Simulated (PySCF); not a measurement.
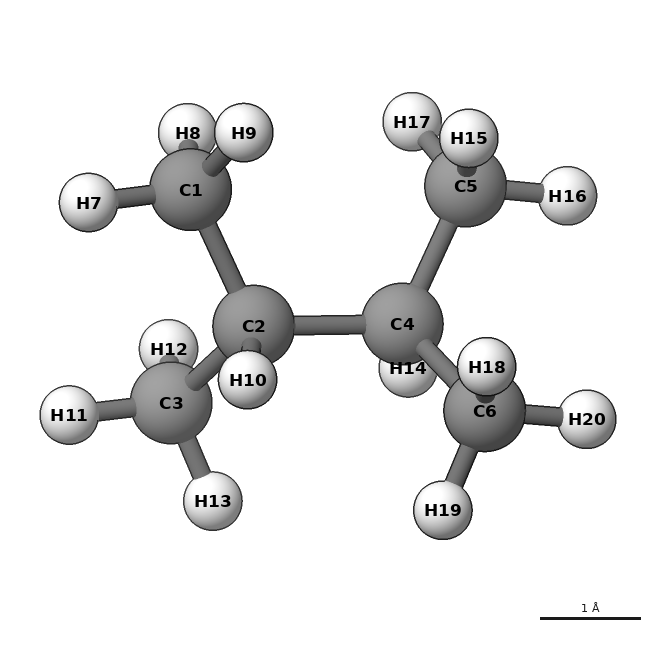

The atoms are numbered. Geometry: an image of a reaction path computed with GFN2-xTB, not a minimum.

Give these bond angles: C1–C2–C4, C3–C2–C4, C4–C2–H10, C1–C2–C3, C1–C2–H10, C3–C2–H10, C2–C1–H8, C2–C1–H7, C2–C1–H9, C2–C3–H12, C2–C3–H13, C2–C3–H11.

```json
{"angle": "C1–C2–C4", "degrees": "115.3"}
{"angle": "C3–C2–C4", "degrees": "109.9"}
{"angle": "C4–C2–H10", "degrees": "107.7"}
{"angle": "C1–C2–C3", "degrees": "108.9"}
{"angle": "C1–C2–H10", "degrees": "107.0"}
{"angle": "C3–C2–H10", "degrees": "107.8"}
{"angle": "C2–C1–H8", "degrees": "111.2"}
{"angle": "C2–C1–H7", "degrees": "109.3"}
{"angle": "C2–C1–H9", "degrees": "111.6"}
{"angle": "C2–C3–H12", "degrees": "110.0"}
{"angle": "C2–C3–H13", "degrees": "111.1"}
{"angle": "C2–C3–H11", "degrees": "110.6"}
```

Run time: the PBE0/pcSseg-1 NMR shielding run behind this (20 atoms in its input) took 57 s on one thread (processor not recorded).
